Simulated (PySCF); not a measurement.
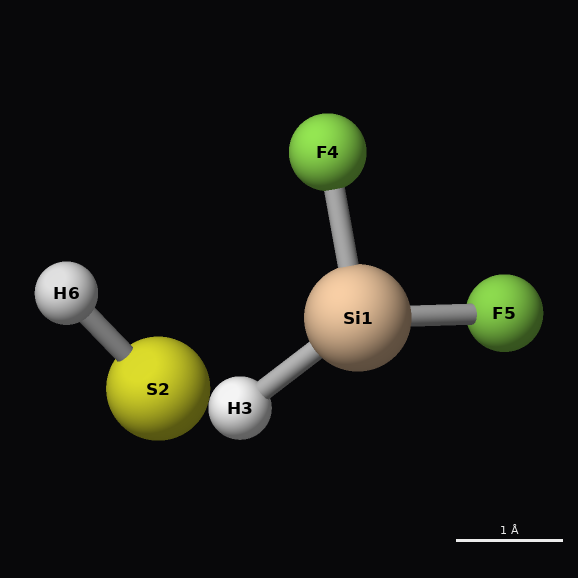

Source: calculation with PySCF.

Geometry: start.

Which atoms are bonded, and how long are the bonds?

| bond | length (Å) |
| --- | --- |
| Si1–H3 | 1.476 |
| Si1–F4 | 1.594 |
| Si1–F5 | 1.590 |
| S2–H6 | 1.328 |

Time and hardware: a run of the PBE0-D4/def2-SVP calculation behind this (6 atoms in its input) needed 36 s (wall time) on 4 threads of Arm Neoverse V2. The host was shared with other jobs, which can slow a run.
